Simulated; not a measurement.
# Sb2Se3 (quintuple layer): the gap up the ladder of methods, part 2 of 2

Aim: the gap of Sb2Se3 (quintuple layer) at several levels of theory on one structure, with the time that each takes.

Density functionals, hybrids and G0W0, plane waves, PAW. Known limits of the many-body steps: finite bands, screening cutoff and k mesh; no spin-orbit coupling in G0W0; screening cutoff under 40 eV in some runs.

So far. Step 5 (HSE06 on the 3×3×1 mesh): Over mesh and listed points the gap is 1.003 eV, from k = (0.250, 0.000, 0.000) to k = Γ. The least direct gap found is 1.248 eV, at k = Γ. On the 3×3×1 mesh alone the same run gives 1.230 eV, so that mesh misses an edge of HSE06: 1.230 − 1.003 = +0.227 eV. HSE06 against PBE: 1.003 − 0.555 = +0.448 eV. The runs also differ in mesh (6×6×1 and 3×3×1), so how much of this comes from the functional alone is not known.

In doubt: masses and optical values from hybrid runs of this build are listed as unsure (step 8), which bears on the screening that GW takes from such a start.

### 7. G0W0@PBE, 6×6×1 mesh, 629 empty bands, screening to 65 eV, PAW set soft_1 files

G0W0 replaces the xc potential by a self-energy built once from the orbitals of the start. Levels are corrected in the window of bands that the input names, at points of the mesh.

This step: G0W0 on PBE, plane waves, PAW; PAW set soft_1.

Input file input.yaml:

```yaml
crystal:
  lattice:
    - [4.0634055082, 0.0, 0.0]
    - [-2.0317027541, 3.519012396, 0.0]
    - [0.0, 0.0, 37.0]
  atoms:
    - { symbol: Se, position: [0.0, 0.0, 0.5] }
    - { symbol: Sb, position: [0.3333333333, 0.6666666667, 0.5511895415] }
    - { symbol: Sb, position: [0.6666666667, 0.3333333333, 0.4488104585] }
    - { symbol: Se, position: [0.6666666667, 0.3333333333, 0.5932210228] }
    - { symbol: Se, position: [0.3333333333, 0.6666666667, 0.4067789772] }
  periodic: [true, true, false]
kpoints:
  mp_grid: { grid: [6, 6, 1] }
hamiltonian:
  xc: pbe
  pseudopotentials: { kind: paw, paw: { folder: soft_1 } }
scf:
  occupations: { method: fixed }
  convergence: { dr2_threshold: 1.0e-10 }
gw:
  n_empty_bands: 629
  ecut_chi: 65.0
  qp_bands: [v2, c2]
  qp_kpoints: band_edges
  screening: { model: contour_deformation }
```

On the command line:

```sh
$ dft run input.yaml --threads 4 --pin off --max-ram 17510MiB --backend cpu --events-out ev --progress --plain --runs-dir out
```

Numbers of over 12 decimals in the logs are rounded to 6 here.

Output:

```text
[...]
Crystal: 5 atoms, lattice volume = 529.069 Å³
Basis set: ecut = 420 eV, 10299 PW (Γ)
Bands: 47, of which v1, the nominal top of the filled ones, is band 39 counted from 1 (38 counted from 0)
Symmetry: 12 space group operations
[...]
k-points: 7 of 36
[...]
1    41     -3.5610   -10.4220    -3.0802   -13.8191  0.7226    -3.2410    -3.2441  root
[...]
6    38     -6.0366   -16.1642     1.3525   -14.6085  0.7080    -6.2411    -6.2398  root
     6    39     -6.0366   -16.1642     1.3525   -14.6085  0.7080    -6.2411    -6.2398  root
     6    40     -3.6335    -9.6395    -3.1784   -13.1133  0.7246    -3.3354    -3.3380  root
     6    41     -2.7912   -10.4107    -3.4735   -14.2341  0.7027    -2.4368    -2.4412  root
[key lines of the parts left out:]
SCF converged after 12 iterations
Free energy (F): -29377.711314 eV
Fermi energy:    -5.628601 eV
```

The job ended after 8.7 min (4 threads of Arm Neoverse V2, shared host; peak memory 5.5 GiB).

Numbers from this step:

```yaml
bands_summed: 668
plane_waves_in_the_screening_matrix: 655
g0w0_gap_over_the_corrected_points: 1.079 eV
k_of_the_valence_top: 0, 0.1667, 0
k_of_the_conduction_bottom: 0, 0, 0
starting_gap_on_the_mesh: 0.6774 eV
z_at_the_valence_top: 0.7129
z_at_the_conduction_bottom: 0.7425
least_direct_g0w0_gap_over_the_corrected_points: 1.271 eV
```

Over all 7 irreducible mesh points the G0W0 gap is 1.079 eV, from k = (0.000, 0.167, 0.000) to k = Γ. The PBE gap of this run on the mesh is 0.677 eV. The two states that bound the G0W0 gap lie that far apart at the start, so the correction of the gap is 1.079 − 0.677 = +0.402 eV.

### 8. G0W0@HSE06, 6×6×1 mesh, 292 empty bands, screening to 39 eV, PAW set soft_1 files

This step: G0W0 on HSE06, plane waves, PAW; PAW set soft_1.

Changes to input.yaml since step 7:

```diff
@@ -15,3 +15,3 @@
 hamiltonian:
-  xc: pbe
+  xc: hse06
   pseudopotentials: { kind: paw, paw: { folder: soft_1 } }
@@ -19,6 +19,5 @@
   occupations: { method: fixed }
-  convergence: { dr2_threshold: 1.0e-10 }
 gw:
-  n_empty_bands: 629
-  ecut_chi: 65.0
+  n_empty_bands: 292
+  ecut_chi: 39.0
   qp_bands: [v2, c2]
```

Output:

```text
[...]
Crystal: 5 atoms, lattice volume = 529.069 Å³
Basis set: ecut = 420 eV, 10299 PW (Γ)
Bands: 47, of which v1, the nominal top of the filled ones, is band 39 counted from 1 (38 counted from 0)
Symmetry: 12 space group operations
[...]
k-points: 7 of 36
[...]
SCF iter   8: F=-29377.713839 eV  HF=-29377.713873 eV  |F-HF|=3.33e-5  |Δ(HF+E_count)|=   1.31e-5  Δρ=4.22e-5  dr2=1.62e-5  ethr=6.88e-8  ⟨swp⟩=3.9  Hψ=995  notcnv=0
[...]
1    40     -4.1477    -9.7338    -2.7894   -12.9795  0.7652    -3.6867    -3.6914  root
     1    41     -3.4807   -10.1323    -2.7662   -13.4181  0.7573    -2.9546    -2.9612  root
[...]
6    38     -6.5026   -16.1504     1.4917   -14.9652  0.7441    -6.1981    -6.1960  root
     6    39     -6.5026   -16.1504     1.4917   -14.9652  0.7441    -6.1981    -6.1960  root
     6    40     -3.5086    -9.3551    -2.9170   -12.7077  0.7581    -3.0684    -3.0730  root
     6    41     -2.5913   -10.1356    -3.1098   -13.7382  0.7409    -2.0905    -2.0986  root
[key lines of the parts left out:]
Free energy (F): -29390.254316 eV
Fermi energy:    -6.001535 eV
```

Run time: 13 min. Hardware: 4 threads; peak memory 8.6 GiB.

Numbers from this step:

| Item | Value |
| --- | --- |
| bands summed | 331 |
| plane waves in the screening matrix | 277 |
| G0W0 gap over the corrected points | 1.211 eV |
| k of the valence top | 0, 0.1667, 0 |
| k of the conduction bottom | 0, 0, 0 |
| starting gap on the mesh | 1.128 eV |
| Z at the valence top | 0.7502 |
| Z at the conduction bottom | 0.7730 |
| least direct G0W0 gap over the corrected points | 1.382 eV |

Over all 7 irreducible mesh points the G0W0 gap is 1.211 eV, from k = (0.000, 0.167, 0.000) to k = Γ. The HSE06 gap of this run on the mesh is 1.128 eV. The two states that bound the G0W0 gap lie that far apart at the start, so the correction of the gap is 1.211 − 1.128 = +0.083 eV. G0W0@HSE06 against G0W0@PBE with 331 bands (a further run, in the table below): 1.211 − 0.999 = +0.212 eV, with the same mesh, files and cutoffs, and both edges at the same k points.

### 9. The ladder

Each gap is the least one over the points named; times are wall times on shared hosts, not benchmarks. A G0W0 time includes the run's own self-consistent start. Runs with listed points see these and the mesh alone, so an edge that moves elsewhere is missed. Rows marked * are further runs, not shown as steps, whose inputs differ from the G0W0 step on the same start in the columns given; solver thresholds can differ too.

```csv
level,mesh,"files, cutoff","bands summed, screening",points,gap (eV),valence top,conduction bottom,least direct gap (eV),time
PBE,6×6×1,"soft_1 PAW, 420 eV",-,mesh and path,0.555,"(0.250, 0.000, 0.000)",Γ,0.904,6 s
PBE+SOC,6×6×1,"soft_1 PAW, 420 eV",-,mesh and path,0.461,"(0.250, 0.000, 0.000)",Γ,0.802,93 s
r2SCAN,6×6×1,"soft_1 PAW, 500 eV",-,mesh and listed points,0.777,"(0.250, 0.000, 0.000)",Γ,1.045,9.4 s
HSE06,3×3×1,"soft_1 PAW, 420 eV",-,mesh and listed points,1.003,"(0.250, 0.000, 0.000)",Γ,1.248,70 s
PBE0,3×3×1,"soft_1 PAW, 420 eV",-,mesh and listed points,1.565,"(0.250, 0.000, 0.000)",Γ,1.853,65 s
G0W0@PBE*,6×6×1,"soft_1 PAW, 420 eV","142, 19.5 eV",all 7 irreducible mesh points,0.978,"(0.000, 0.167, 0.000)",Γ,1.208,48 s
G0W0@PBE*,6×6×1,"soft_1 PAW, 420 eV","331, 39 eV",all 7 irreducible mesh points,0.999,"(0.000, 0.167, 0.000)",Γ,1.218,2 min
G0W0@PBE,6×6×1,"soft_1 PAW, 420 eV","668, 65 eV",all 7 irreducible mesh points,1.079,"(0.000, 0.167, 0.000)",Γ,1.271,8.7 min
G0W0@PBE*,3×3×1,"soft_1 PAW, 420 eV","331, 39 eV",all 3 irreducible mesh points,0.733,"(0.000, 0.333, 0.000)",Γ,0.830,29 s
G0W0@HSE06,6×6×1,"soft_1 PAW, 420 eV","331, 39 eV",all 7 irreducible mesh points,1.211,"(0.000, 0.167, 0.000)",Γ,1.382,13 min
```

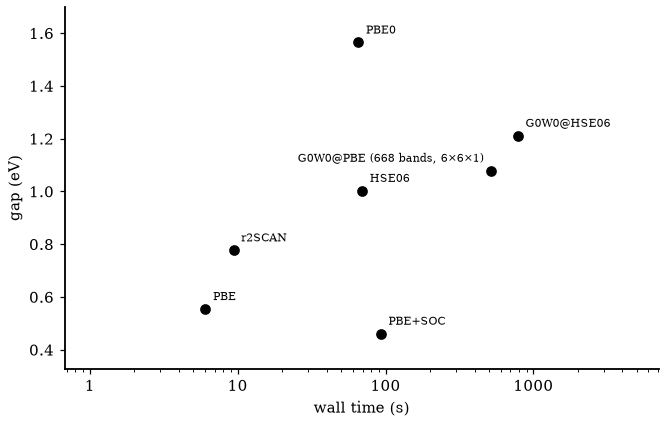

Gap against wall time for the runs shown as steps.

### 10. Outcome

```yaml
pbe_over_mesh_and_path: 0.555 eV
pbe_soc_over_mesh_and_path: 0.461 eV
r2scan_over_mesh_and_listed_points: 0.777 eV
hse06_over_mesh_and_listed_points: 1.003 eV
pbe0_over_mesh_and_listed_points: 1.565 eV
g0w0_pbe_668_bands_6x6x1_over_all_7_irreducible_mesh_points: 1.079 eV
g0w0_hse06_over_all_7_irreducible_mesh_points: 1.211 eV
known_limits: finite bands, screening cutoff and k mesh; no spin-orbit coupling in G0W0; screening cutoff under 40 eV in some runs
```

The rows run from 0.461 eV (PBE+SOC) to 1.565 eV (PBE0). They differ in mesh, plane-wave cutoff, bands and screening cutoff of G0W0 and the points over which the gap was sought as well as in level, so only pairs that share these are like for like. PBE+SOC against PBE: 0.461 − 0.555 = −0.094 eV, with the same mesh, set of files (read in its fully relativistic form for the spin-orbit run) and cutoff, and both edges at the same k points. PBE0 against HSE06: 1.565 − 1.003 = +0.562 eV, with the same mesh, files and cutoff, and both edges at the same k points. G0W0@HSE06 against G0W0@PBE with 331 bands: 1.211 − 0.999 = +0.212 eV, with the same mesh, files and cutoffs, and both edges at the same k points. G0W0@PBE (668 bands, 6×6×1) moves the gap of its own start on the mesh by 1.079 − 0.677 = +0.402 eV, between the same two levels. Over mesh and path, PBE puts the valence top at k = (0.250, 0.000, 0.000), where no G0W0 correction was computed. The G0W0 gap over the whole zone is therefore not known from this run; at its settings it can only be equal to or under the 1.079 eV found, and no correction is carried over from another point. For the start itself the gap is 0.555 eV over mesh and path and 0.677 eV on the mesh of the G0W0 run. G0W0@HSE06 moves the gap of its own start on the mesh by 1.211 − 1.128 = +0.083 eV, between the same two levels. Over mesh and listed points, HSE06 puts the valence top at k = (0.250, 0.000, 0.000), where no G0W0 correction was computed. The G0W0 gap over the whole zone is therefore not known from this run; at its settings it can only be equal to or under the 1.211 eV found, and no correction is carried over from another point. For the start itself the gap is 1.003 eV over mesh and listed points and 1.128 eV on the mesh of the G0W0 run, in runs that differ in mesh (3×3×1 and 6×6×1). What spin-orbit coupling does to the G0W0 levels was not computed, so no sum with the G0W0 gap is formed. For G0W0@PBE: from 142 bands and 19.5 eV to 668 bands and 65 eV the gap moves by 1.079 − 0.978 = +0.101 eV (rung by rung 0.978, 0.999, 1.079 eV); bands and screening cutoff rise together, so their parts are not told apart. A line in one over the bands through the two highest rungs gives 1.079 + (1.079 − 0.999) × 331 / (668 − 331) = 1.158 eV, and through the pair below 0.999 + (0.999 − 0.978) × 142 / (331 − 142) = 1.015 eV. The two differ by 0.143 eV, not under the 0.030 eV asked, so the law does not hold well over these rungs and the limit is not known. The other G0W0 rows are shown at one basis each (331 bands), so their distance from the limit is not known here. With the 3×3×1 mesh in place of the 6×6×1 mesh and all else as in the G0W0@PBE row with 331 bands, the gap differs by 0.733 − 0.999 = −0.266 eV, and that of the start by 0.785 − 0.677 = +0.108 eV; an edge lies at another k point, so this need not be the shift of one pair of states. The G0W0 runs are scalar-relativistic. G0W0 is shown with one set of atomic data (soft_1 PAW), so the error from the files is not known here. A screening cutoff under 40 eV is crude: G0W0@HSE06 with 331 bands at 39 eV, G0W0@PBE with 142 bands at 19.5 eV and G0W0@PBE with 331 bands at 39 eV. Failed or unusable runs of this series, left out of the table: G0W0@PBE (6×6×1 mesh, soft_1 PAW files, 420 eV, 1156 empty bands) reached its time limit after 25 min.

[Paths, hosts, dates, memory and timing lines, banners, echoed tables and standing remarks are left out of the program output.]

[Logs are printed without paths, hosts, clocks, repeated set-up lines and the standing remarks that a program may print on its own settings, such as how far it seeks lower states.]

[Runs of the session that timed out or met a known fault of the program may be left out.]

[Cells called generated may have been cut or substituted from an entry of the Crystallography Open Database or the Materials Project.]

[Hosts, paths, dates, database ids (printed as entryN), source tags and the programs' standing remarks are cut or masked in the printed files.]
